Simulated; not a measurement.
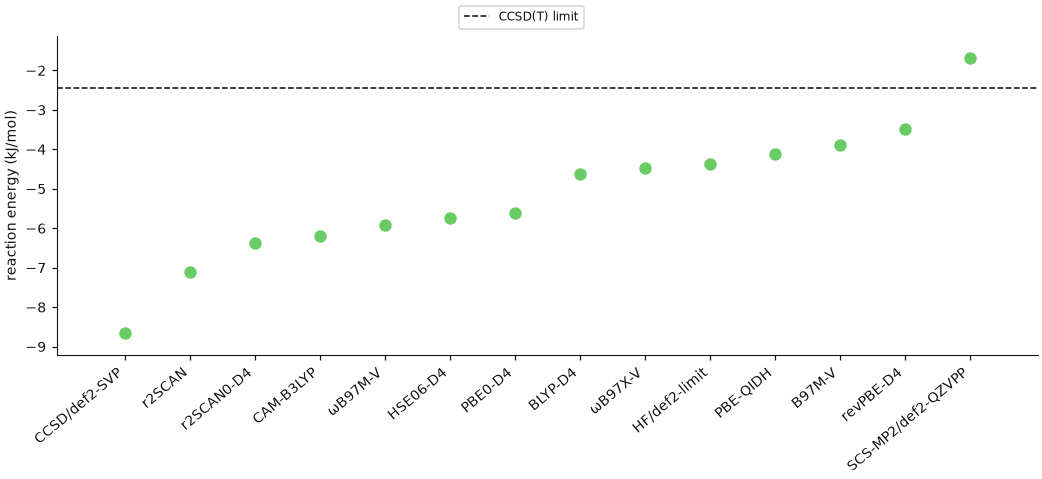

Electronic reaction energy of CH₄GeO ([CH3][Ge][OH]) [singlet] + CH₄AlF (F[CH2][AlH2]) → C₂H₆AlF ([CH3][AlH][CH2]F) + GeH₂O ([OH][GeH]) [singlet] (SMILES in brackets) at several levels (functionals in def2-TZVPP unless a basis is named), isolated molecules at PBE0-D4 triple-zeta geometries, minima by their frequencies, no zero-point or thermal terms. The line is frozen-core CCSD(T) at the basis limit (MP2 extrapolated from triple and quadruple zeta, plus CCSD(T) less MP2 in a smaller set). PBE-QIDH holds a correlation term that converges slowly with the basis, so part of the distance to the limit is basis error. No dispersion term is added to r2SCAN, CAM-B3LYP and PBE-QIDH. The distance of CCSD/def2-SVP and SCS-MP2/def2-QZVPP to the limit includes basis error.

Question: What do zero-point energy and temperature add?

Answer: Zero-point change 0.6 kJ/mol; at 298.15 K and 1 bar the CCSD(T) limit plus thermal terms gives an enthalpy of reaction of −1.4 and a free energy of −3.1 kJ/mol (harmonic PBE0-D4 modes, ideal gas).

Question: Give the values.

Answer:
| level | kJ/mol | less CCSD(T) limit |
| --- | --- | --- |
| CCSD/def2-SVP | −8.7 | −6.2 |
| r2SCAN | −7.1 | −4.7 |
| r2SCAN0-D4 | −6.4 | −3.9 |
| CAM-B3LYP | −6.2 | −3.7 |
| ωB97M-V | −5.9 | −3.5 |
| HSE06-D4 | −5.7 | −3.3 |
| PBE0-D4 | −5.6 | −3.2 |
| BLYP-D4 | −4.6 | −2.2 |
| ωB97X-V | −4.5 | −2.0 |
| HF/def2-limit | −4.4 | −1.9 |
| PBE-QIDH | −4.1 | −1.7 |
| B97M-V | −3.9 | −1.4 |
| revPBE-D4 | −3.5 | −1.0 |
| SCS-MP2/def2-QZVPP | −1.7 | 0.7 |
| CCSD(T) limit | −2.4 | 0.0 |

Note: no scalar relativity up to krypton; outer-core shells are correlated without core-valence functions, which makes the correlated values less sure; one conformer of each flexible molecule.
